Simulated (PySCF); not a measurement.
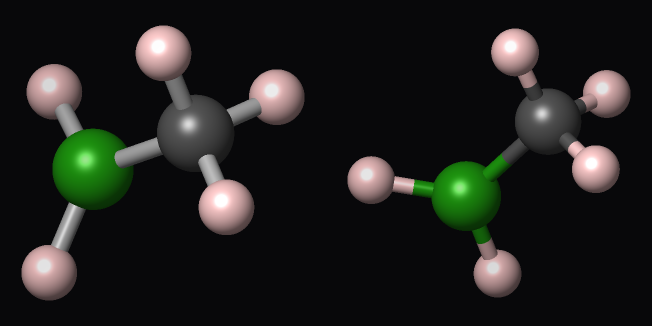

(Drawn from a calculation with PySCF.)

Two views of one molecule. Colours: boron green, carbon dark grey, hydrogen pink.

Description:

Formula CH5B. As SMILES it reads `BC`. It has no ring. Among its groups: B–H bond. The point group is Cs. Coordination: 1 B trigonal planar; 1 C tetrahedral.

Timing: the PBE0-D3(BJ)/def2-SVP geometry optimisation behind this (7 atoms in its input) took 2.5 s (wall time) on one thread (processor not recorded).
